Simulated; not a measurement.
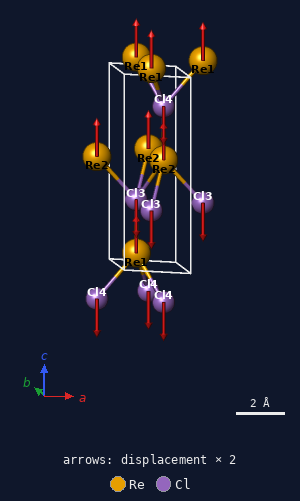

A relaxation of crystalline ReCl (built on the wurtzite_186 type). The starting structure is drawn; red arrows show the displacements (the part carried along by the change of the cell is left out), 2 times their true length.

The picture is a ball-and-stick view of the cell of the calculation, seen slightly off an axis.

Case: wurtzite type (P6_3mc, No. 186).

All numbers below come from DFT PBE, scalar-relativistic, plane waves, PAW. (plane-wave cutoff 420 eV; k-point mesh 18 × 18 × 6; occupations gaussian; smearing width 0.1 eV; no spin polarisation; cell and atoms relaxed; force threshold 0.01 eV/Å; at most 80 steps)

What happened in the run?

After 25 accepted moves (30 points after the start) the energy has fallen by 0.659 eV per cell of the calculation. The largest force component goes from 0.1 to 0.00041 eV/Å. The pressure goes from 0.08 to −0.02 GPa. The line search rejected the trial step at point 9 of the run, counted from 0. At 4 points the geometry stayed and the basis and grid were re-selected for the new cell (energy shift of 68.3 meV per cell of the calculation at most each time). The largest moves relative to the cell, 0.83 Å, are those of Re1, Re2, Cl3 and Cl4. Cl4 goes along −c. By element the largest moves are Cl 0.83 Å, Re 0.83 Å. The volume changes by +51.9 %, with a = b 2.939 → 2.796 Å (−4.9 %), c 8.342 → 13.997 Å (+67.8 %). Some distances before and after: Re1–Cl4 2.539 → 5.098 Å, Re1–Re1 2.939 → 2.796 Å, Re1–Cl3 2.282 → 2.163 Å. Near contacts open: Re1–Cl4 (2.54 → 5.10 Å), Re2–Cl3 (2.54 → 5.10 Å). The space group stays P6_3mc (No. 186).

The PBE cell relaxation behind this (4 atoms in its input) took 16 min of wall time on one thread of Arm Neoverse V1, with a peak memory of 0.57 GiB. Launch command: `dft run input.yaml --threads 1 --pin off --max-ram 2560MiB --backend cpu --events-out ev --progress --plain --runs-dir out`. The host was shared, and the program was a development build.
